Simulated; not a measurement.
# Al on the Cd site in CdSe: how the atoms around it move

Al on the Cd site in CdSe, a crystal with space group P6₃mc: charge state +1, in a supercell of 72 atoms. The atoms were relaxed with PBE.

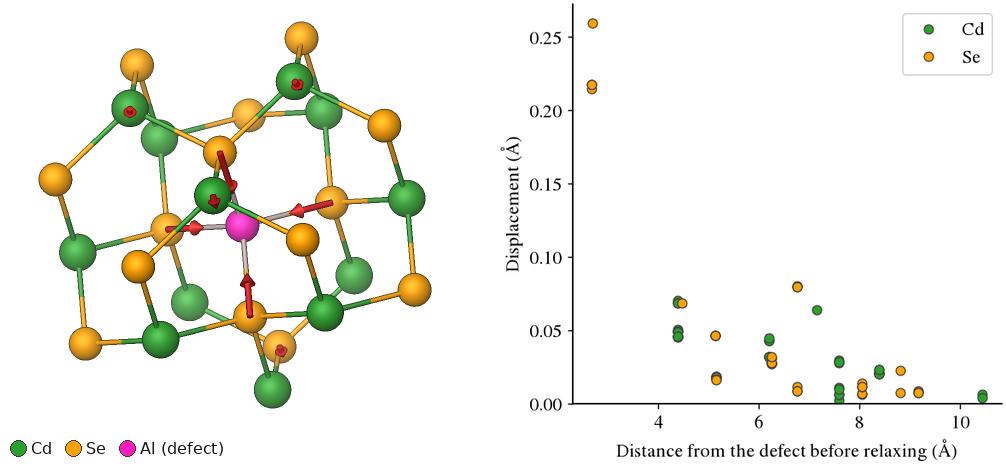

Left: the surroundings of the defect before relaxing, with arrows 6 times as long as the displacements. Right: how far each other atom moves.

The nearest neighbours of the Al atom are four Se. Their distance from it shrinks from 2.68 to 2.46 Å on average. The largest displacement of another atom is 0.26 Å; beyond 6.6 Å, half the shortest distance between a defect and its periodic image, no atom moves by more than 0.09 Å.

The run (relaxation of atoms, PBE, AlCd35Se36, 72 atoms, charge +1, k-mesh 1×1×1, cutoff 420 eV) took 6.9 min on 4 threads of Arm Neoverse N1, shared host.
